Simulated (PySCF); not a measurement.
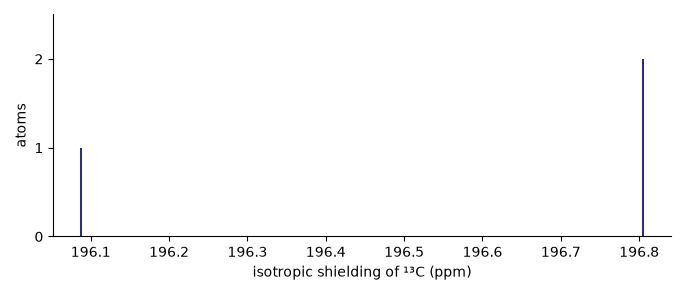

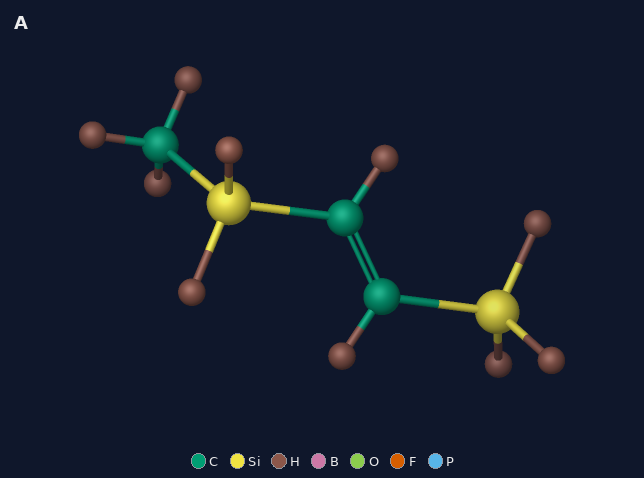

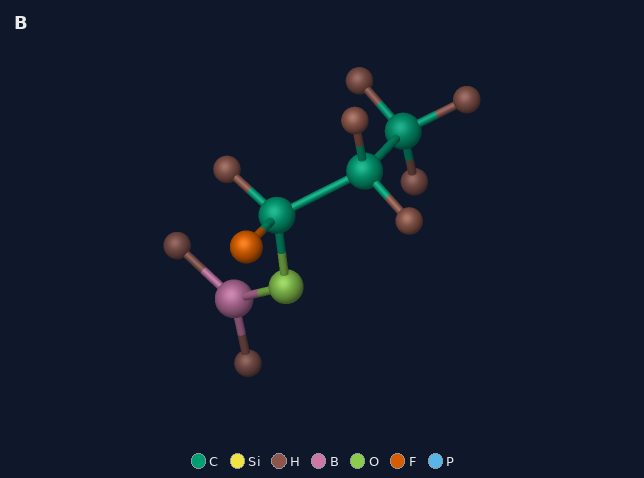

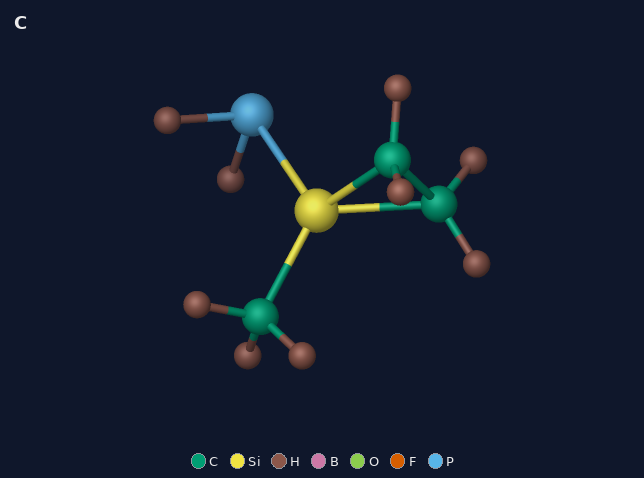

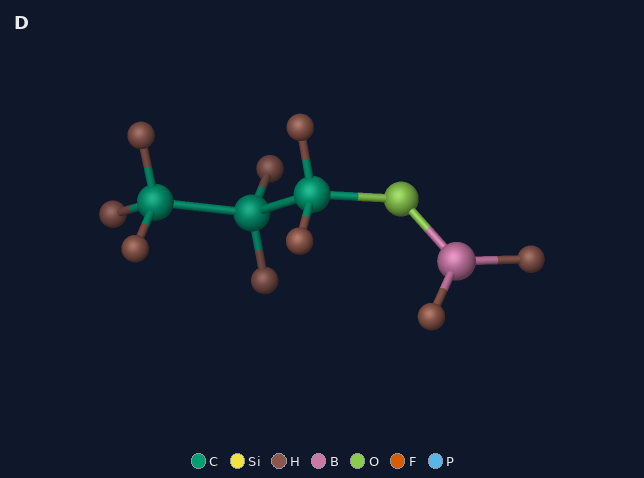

The sticks are computed shieldings of one of the molecules, for one fixed geometry (PBE0-D3(BJ)/def2-SVP) with near-equal lines merged to their mean. Low shielding means a high chemical shift. Method: GIAO PBE0/aug-cc-pVDZ NMR shielding, non-relativistic, gas phase (PySCF 2.14.0).

Question: Which molecule gives this pattern?

Answer: C, `C[Si]1(P)CC1`. Its 3 C atoms give lines at 196.1, 196.8 (2 atoms) ppm.

Run times: 4 timed runs behind this (PBE0/aug-cc-pVDZ NMR shielding; inputs of 14 to 15 atoms) took 20 to 28 s of wall time each, on one thread of Arm Neoverse V1 or Arm Neoverse V2. The hosts were shared with other jobs, which can slow a run.
